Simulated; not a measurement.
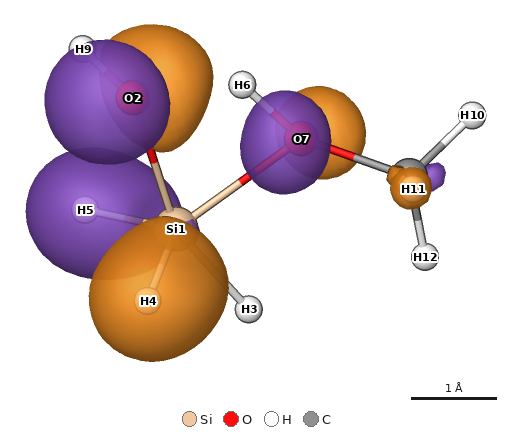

CH8O2Si. The HOMO−1 at ±0.15 Å⁻³ᐟ² (orange and purple are the two phases), seen at a tilt.

A transition-state structure; geometry: PBE0-D4/def2-TZVP.

Computed with RKS PBE0-D4/def2-TZVPP.

```yaml
atoms:
  - { symbol: Si, position_ang: [-1.1474, 0.3335, -0.2854] }
  - { symbol: O, position_ang: [-1.2115, -0.8620, 1.1818] }
  - { symbol: H, position_ang: [-0.5822, 1.3403, -1.2692] }
  - { symbol: H, position_ang: [-1.5877, -0.7350, -1.2193] }
  - { symbol: H, position_ang: [-2.2124, 1.1846, 0.3279] }
  - { symbol: H, position_ang: [0.0680, -0.5750, 1.0738] }
  - { symbol: O, position_ang: [0.5641, 0.1484, 0.3946] }
  - { symbol: C, position_ang: [1.7297, -0.0454, -0.3839] }
  - { symbol: H, position_ang: [-1.6978, -0.5377, 1.9419] }
  - { symbol: H, position_ang: [2.6037, 0.2366, 0.2041] }
  - { symbol: H, position_ang: [1.8160, -1.0865, -0.7036] }
  - { symbol: H, position_ang: [1.6577, 0.5984, -1.2627] }
```

> Where does this orbital lie, and at what energy?

Its weight (Hirshfeld) is mainly on O2 (about 35 %), Si1 (about 20 %), O7 (about 15 %), H5 (about 15 %) and H4 (about 10 %). Its energy is −8.51 eV.

Cost: the PBE0-D4/def2-TZVPP run behind this (12 atoms in its input) took 1.9 s of wall time on 4 threads of Arm Neoverse V2. Launch command: `dft run in.yaml --threads 4 --pin off --events-out ev --progress --plain --max-ram 9574MiB`. The host was shared, and the program was a development build.
